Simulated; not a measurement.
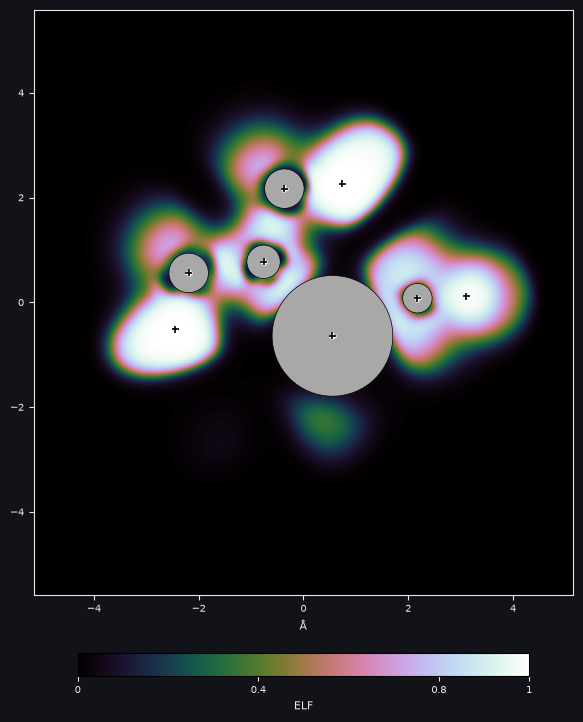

The electron localisation function on a plane through atoms (crosses mark nuclei in the plane; grey discs cover the cores).

Method: UKS PBE0-D4/def2-TZVP.

Candidates:
A. C₇H₁₇AlO (charge +1, doublet)
B. C₆H₁₉N₃OTi (charge +1, doublet)
C. C₈H₁₇CuOS (charge −1, doublet)

Which system is this?

Candidate B: C₆H₁₉N₃OTi on the plane of atoms N13, C14 and H17, which holds Ti, O, H, N and C. C–N (1.45 Å): the ELF peaks at about 0.90 between the atoms; a covalent bond. Ti–O (1.78 Å): the ELF peaks at about 0.85 in the valence shell of O, 0.5 Å from its nucleus, and drops to about 0.20 between the two atoms.

Run times: 3 timed runs behind this (PBE0-D4/def2-TZVP single point) took 4.1 to 5.5 s of wall time each, on one NVIDIA H100 GPU, with 2 threads of AMD EPYC 7R13. Shared hosts and GPUs; development build.
